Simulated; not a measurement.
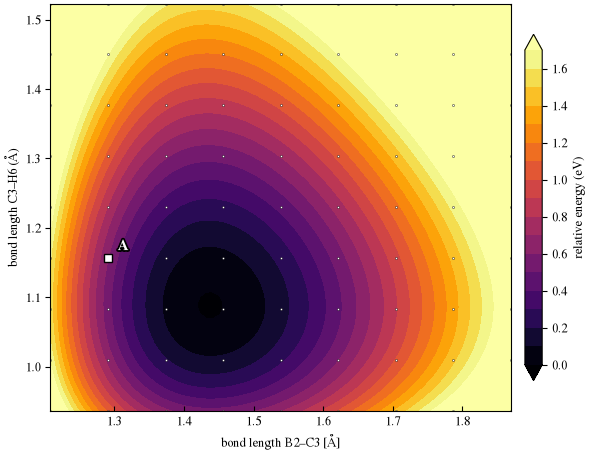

C2H4BSi, SMILES [CH+]=BC=[SiH2], charge +1. First axis: bond length B2–C3. Second axis: bond length C3–H6. Nothing is relaxed (all other coordinates rigid). Grid: 9 × 9 points. Points are written as (first, second). Energies: eV, counted from the lowest grid point. The calculation used RKS r2SCAN-D4/def2-TZVP.

Drawn: filled contours, dots at the grid points, one colour for all values above the top of the scale, the point A. Between grid points the surface is interpolated.

Q: Is A at rest? If not, where is it pushed?

A: A, at (1.291 Å, 1.156 Å), is not a stationary point. The computed force is 8.4 eV for each Å towards larger values of bond length B2–C3 and 1.8 eV for each Å towards smaller values of bond length C3–H6.

Cost: the run behind this (8 atoms in its input) took 16 min of wall time on one thread of Arm Neoverse V1. The host was shared with other jobs. The program was a development build.
